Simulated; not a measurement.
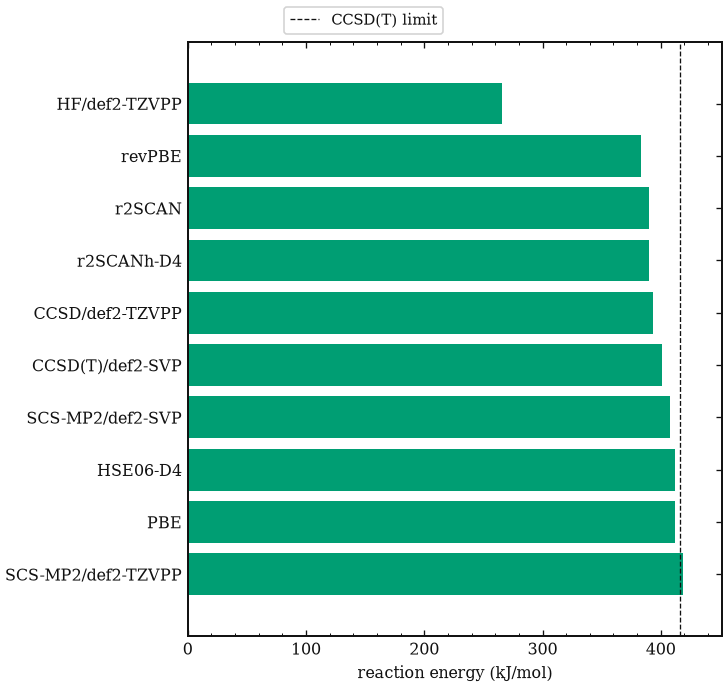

Electronic reaction energy of C₂H₁₀AlN (C[NH+](C)[AlH3-]) → CH₈AlN (C[NH2+][AlH3-]) + CH₂ ([CH2]) [triplet] (SMILES in brackets) at several levels (functionals in def2-TZVPP unless a basis is named), isolated molecules at PBE0-D4 triple-zeta geometries, minima by their frequencies, no zero-point or thermal terms. The line is frozen-core CCSD(T) at the basis limit (MP2 extrapolated from triple and quadruple zeta, plus CCSD(T) less MP2 in a smaller set). No dispersion term is added to revPBE, r2SCAN and PBE. The distance of CCSD/def2-TZVPP, CCSD(T)/def2-SVP, SCS-MP2/def2-SVP and SCS-MP2/def2-TZVPP to the limit includes basis error. The limit lies 10.6 kJ/mol from CCSD(T)/def2-TZVPP, so the line itself is uncertain by a part of that.

Q: What do zero-point energy and temperature add?

A: Zero-point change −28.7 kJ/mol; at 298.15 K and 1 bar the CCSD(T) limit plus thermal terms gives an enthalpy of reaction of 394.4 and a free energy of 343.5 kJ/mol (harmonic PBE0-D4 modes, ideal gas).

Q: What range do the values span, the line included?

A: From 265.6 kJ/mol (HF/def2-TZVPP) to 418.4 kJ/mol (SCS-MP2/def2-TZVPP).

Note: other spin states of the triplet species weren't compared here.
